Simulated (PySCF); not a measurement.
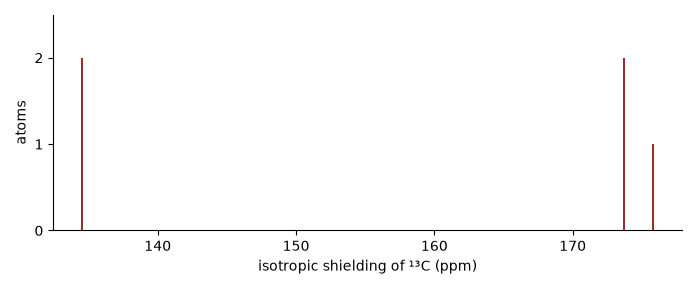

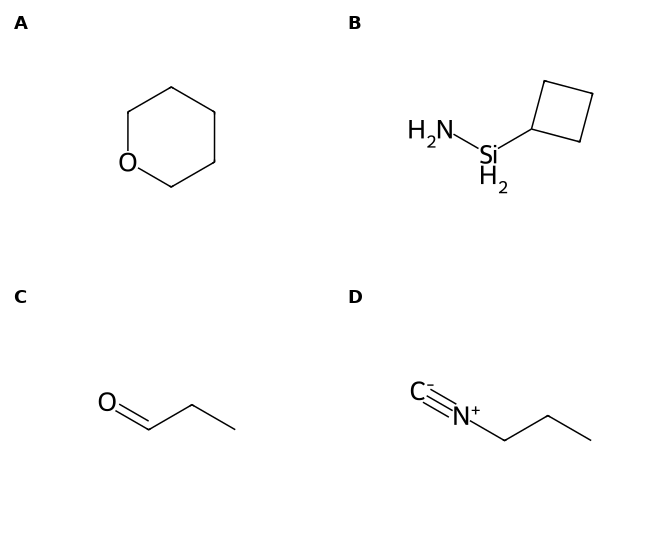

The sticks are computed shieldings of one of the molecules, for one fixed geometry (PBE0-D3(BJ)/def2-SVP) with near-equal lines merged to their mean. Low shielding means a high chemical shift. Method: GIAO PBE0/6-31G NMR shielding, non-relativistic, gas phase (PySCF 2.14.0).

### Which molecule gives this pattern?

A, `C1CCOCC1`. Its 5 C atoms give lines at 134.5 (2 atoms), 173.7 (2 atoms), 175.8 ppm.

Cost: 4 timed runs behind this (PBE0/6-31G NMR shielding; inputs of 10 to 17 atoms) needed 2.8 to 8.4 s of wall time each, on one thread of Arm Neoverse V1. The hosts were shared, so the times are rough.
